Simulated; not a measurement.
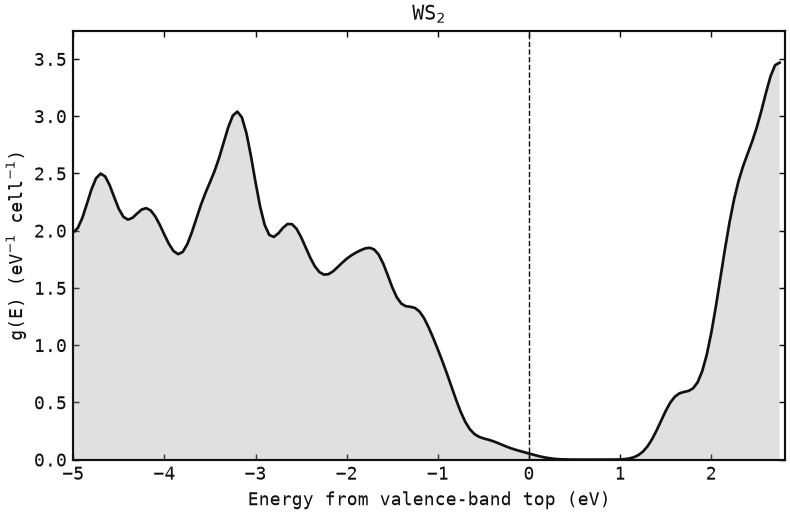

Density of states. Energies are counted from the top of the valence band. The curve is built from the levels of the k mesh with Gaussians 0.4 eV wide, which also blur the band edges.

The material is WS$_{2}$, space group R3m (No. 160), 3 atoms in the cell, 3R (MoS2) bulk type.

DFT, HSE06 with spin-orbit coupling, plane waves, PAW, 6×6×6 k mesh, 420 eV cutoff.

**Metal or insulator, going by the density of states?**

There is a gap; over the k points computed it is 1.47 eV (indirect; the smallest direct gap is 2.04 eV).

**Where is the tallest peak of the filled states in the window?**

Within the window shown, the tallest peak of the filled states lies 3.2 eV under the valence-band top, at about 3 states per eV and cell.

Time and hardware: the run behind this (3 atoms in its input) took 5.5 min (wall time) on 4 threads of Intel Xeon 6975P-C (Granite Rapids). The host was shared, so the time is rough. The program was a development build.
